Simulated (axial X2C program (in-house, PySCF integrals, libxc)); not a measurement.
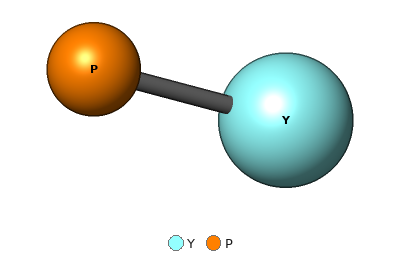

Fig. 1: The molecule at the reference distance of 2.360 Å.

**YP⁻: relativistic diatomic calculation**

- system: YP⁻, single determinant with Ω = 1/2.
- method: HF, two-component X2C with atomic mean-field Coulomb and Gaunt terms, Y dyall-acv3z, P dyall-av3z (cores contracted) (axial X2C program (in-house, PySCF integrals, libxc))

## Input file
```
{"zs": [39, 15], "q": -1, "bas": ["dyall-acv3z", "dyall-av3z"], "levels": ["PBE0", "HF", "r2SCAN"], "cc": true, "r0": 2.32, "thr": -1.0, "nmax": 90, "npts": 10, "nst": 2, "ntry": 6}
```

The line is the task of a batch: nuclear charges, charge, bases, the levels to run, a first guess of the distance and further settings. This report covers HF with spin-orbit coupling. The log is that of the reference distance 2.36 Å.

The run was one of a batch that the task file lists, launched with:
```bash
python <driver script> task.json out
```

## Log
```
two-component X2C + atomic mean field  HF
basis functions 232  fitting functions 1112  grid points 5080
iter        total energy     max residual
   1      -3723.193682050     3.83e-01
   2      -3723.220814220     9.22e-03
   3      -3723.224694412     5.90e-02
   4      -3723.228254873     3.23e-02
   5      -3723.229910653     4.36e-02
   6      -3723.233599319     1.94e-02
   7      -3723.234763594     1.18e-02
   8      -3723.235891419     1.69e-03
   9      -3723.236162153     3.01e-03
  10      -3723.236365870     2.63e-03
  11      -3723.236715706     2.07e-03
  12      -3723.236953174     2.12e-03
  13      -3723.237125090     1.96e-03
  14      -3723.237210863     1.01e-03
  15      -3723.237233078     5.07e-04
  16      -3723.237249184     5.05e-04
  17      -3723.237256982     4.57e-04
  18      -3723.237271297     3.82e-04
  19      -3723.237295791     4.95e-04
  20      -3723.237364954     1.68e-03
  21      -3723.237412392     3.35e-03
  22      -3723.237620312     2.93e-03
  23      -3723.238344860     2.37e-03
  24      -3723.238556283     2.16e-03
  25      -3723.238584382     3.96e-03
  26      -3723.239134984     1.09e-03
  27      -3723.239300731     9.69e-04
  28      -3723.239396745     6.04e-04
  29      -3723.239441798     4.11e-04
  30      -3723.239451914     2.44e-04
  31      -3723.239454960     1.50e-04
  32      -3723.239456561     8.80e-05
  33      -3723.239457161     6.24e-05
  34      -3723.239457493     4.10e-05
  35      -3723.239457627     2.25e-05
  36      -3723.239457679     2.28e-05
  37      -3723.239457709     2.35e-05
  38      -3723.239457746     2.50e-05
  39      -3723.239457818     2.83e-05
  40      -3723.239458017     4.89e-05
  41      -3723.239458883     1.26e-04
  42      -3723.239461985     4.63e-04
  43      -3723.239465329     6.55e-04
  44      -3723.239474246     1.00e-03
  45      -3723.239501129     1.58e-03
  46      -3723.239612482     1.40e-03
  47      -3723.239847731     1.06e-03
  48      -3723.239868063     1.07e-03
  49      -3723.239901937     2.04e-04
  50      -3723.239905777     1.27e-04
  51      -3723.239907122     6.08e-05
  52      -3723.239907573     3.47e-05
  53      -3723.239907784     2.56e-05
  54      -3723.239907868     1.82e-05
  55      -3723.239907908     1.09e-05
  56      -3723.239907924     8.94e-06
  57      -3723.239907930     6.31e-06
  58      -3723.239907932     3.02e-06
  59      -3723.239907933     1.30e-06
converged
one-electron -5415.02977732  Coulomb 1693.39726163  exact exchange -131.27252191  xc functional 0.00000000  nuclear repulsion 131.17316457  atomic mean-field constant -1.50803491
correlated 9  virtual 329  natural virtual 90  E(MP2) -0.184182250  MP2 remainder -0.008071309
iter   CCSD correlation   residual
   1     -0.189450856   1.72e-01
   2     -0.198503820   9.81e-02
   3     -0.203477278   6.76e-02
   4     -0.205856194   4.50e-02
   5     -0.207546655   2.63e-02
   6     -0.208359506   1.49e-02
   7     -0.208672739   8.01e-03
   8     -0.208853222   5.30e-03
   9     -0.208849317   4.12e-03
  10     -0.208941902   3.29e-03
  11     -0.208949802   2.30e-03
  12     -0.209009525   1.52e-03
  13     -0.209016673   9.34e-04
  14     -0.209029076   5.92e-04
  15     -0.209034336   3.37e-04
  16     -0.209035881   1.89e-04
  17     -0.209038065   9.76e-05
  18     -0.209038996   4.86e-05
  19     -0.209039607   2.67e-05
  20     -0.209040298   1.58e-05
  21     -0.209040525   1.01e-05
  22     -0.209040807   6.81e-06
  23     -0.209040935   4.66e-06
  24     -0.209040967   3.47e-06
  25     -0.209040993   2.61e-06
  26     -0.209040975   1.90e-06
(T) -0.015704882426814674  T1 0.1471  D1 0.3312  max T2 0.160
```

## The points of the curve

```tsv
R (Å)	E (hartree)	dipole (D; origin at the first atom, positive when the second is positive)	highest filled (eV)	lowest empty (eV)
2.218	−3723.226212	−2.69	−1.53	1.91
2.289	−3723.234787	−3.38	−1.63	1.91
2.360	−3723.239908	−4.14	−1.72	1.91
2.443	−3723.243480	−5.21	−1.83	1.90
2.525	−3723.244677	−6.19	−1.92	1.90
```

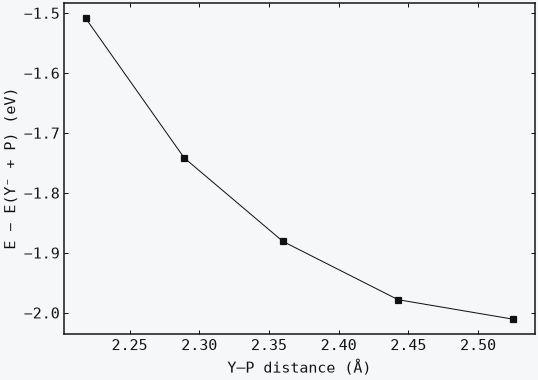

Fig. 2: Energy at 5 bond lengths, for one set of occupations held fixed; the line joins the points. The lowest point is at 2.53 Å, the end of the range, so no minimum is bracketed. The lowest point lies 2.01 eV below Y⁻ + P.

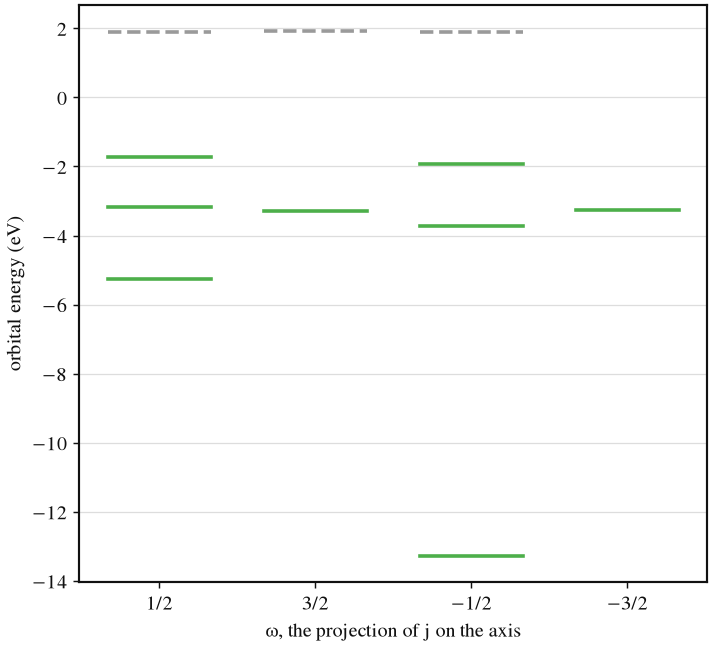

Fig. 3: Orbital energies near the frontier at 2.36 Å, filled (solid) and empty (dashed). The highest filled spinor (1/2; 48 % Y s, 27 % Y p) lies at −1.72 eV, the lowest empty one (1/2; 99 % Y p) at 1.91 eV.

## Summary

- outcome: converged
- hardware: 1 thread of Arm Neoverse V1, 24 GiB of memory available, shared host
- wall time: 23 s
- peak memory: 0.65 GiB

## Remarks

Hartree–Fock lacks correlation, so it usually binds too weakly. Caveats: 5 of the 10 points asked for were kept.
